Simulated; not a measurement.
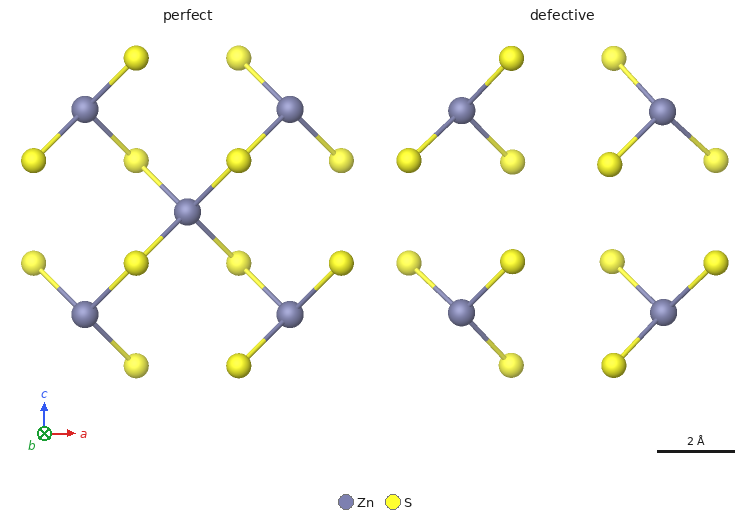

Left: perfect ZnS. Right: the same region with one point defect, after relaxing the atoms in a supercell of 64 sites. A ball-and-stick model of the atoms within 4.6 Å of one point, in a slice 3.4 Å thick across the line of sight, seen along the b axis.

Method: DFT, PBEsol, PAW, plane waves. (plane-wave cutoff 420 eV; k-point mesh 1 × 1 × 1; mesh shifted by (0.25, 0.25, 0.25); no spin polarisation) Fermi-Dirac smearing of 0.01 eV. The axes drawn are those of the host's conventional cell.

**Which defect is it?**

A zinc atom is taken out (a vacancy).

The charge state of the cell is 0.

**What does the relaxation do around it?**

Around the empty Zn site the host had 4 S at 2.32 Å; after relaxation the nearest atoms are 4 S at 2.14 to 2.25 Å. Of the host's atoms, a sulfur atom moves furthest from its site, by 0.18 Å.

Timing: the PBEsol relaxation behind this (63 atoms in its input) took 8.2 s (wall time) on one NVIDIA H100 GPU, with 4 threads of AMD EPYC 7R13. The machine was shared, and the program was a development build.
